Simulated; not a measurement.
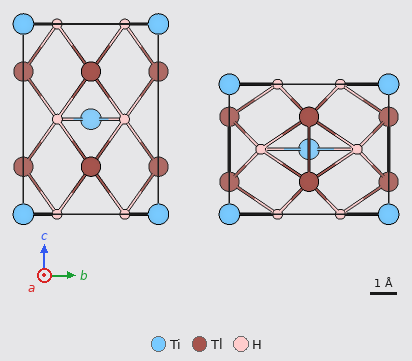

Two geometries of crystalline TiTl$_{2}$H$_{4}$ (built on the YTi2Ga4 type) (coarse preliminary run), drawn at one scale. One is the start of a relaxation, the other its converged end. A ball-and-stick model of the conventional cell (2 times the calculation's cell), seen along the a axis. Lengths and directions refer to the drawn axes.

Theory: DFT PBE, scalar-relativistic, plane waves, PAW. (plane-wave cutoff 420 eV; k-point mesh 4 × 4 × 4; occupations gaussian; smearing width 0.1 eV; no spin polarisation; cell and atoms relaxed; force threshold 0.04 eV/Å; at most 70 steps)

Q: Which geometry has the lower energy?

A: The left one is the relaxed one. Case: YTi2Ga4 type (I4/mmm, No. 139). The largest moves relative to the cell, 0.40 Å, are those of H atoms. Tl and Ti stay in place. The volume changes by +5.3 %, with a = b 6.150 → 5.217 Å (−15.2 %), c 5.025 → 7.352 Å (+46.3 %). Some distances before and after: Tl–Tl 2.512 → 3.676 Å, H–Ti 2.635 → 1.834 Å, H–Tl 2.553 → 2.604 Å. Near contacts open, among them: Tl–Tl (2.51 → 3.68 Å). The space group stays I4/mmm (No. 139). After 12 accepted moves (15 points after the start) the energy has fallen by 802 meV per atom. The largest force component goes from 0.34 to 0.0046 eV/Å. The pressure goes from 6.08 to 0.02 GPa. At 3 points the geometry stayed and the basis and grid were re-selected for the new cell (energy shift of 31.4 meV per atom at most each time). Cost: 51 s on 1 thread of Arm Neoverse V1, with other jobs on the host, peak memory 0.38 GiB.

Limits of the set-up: without a dispersion correction the spacing of layers or molecules that only dispersion holds together is unreliable.
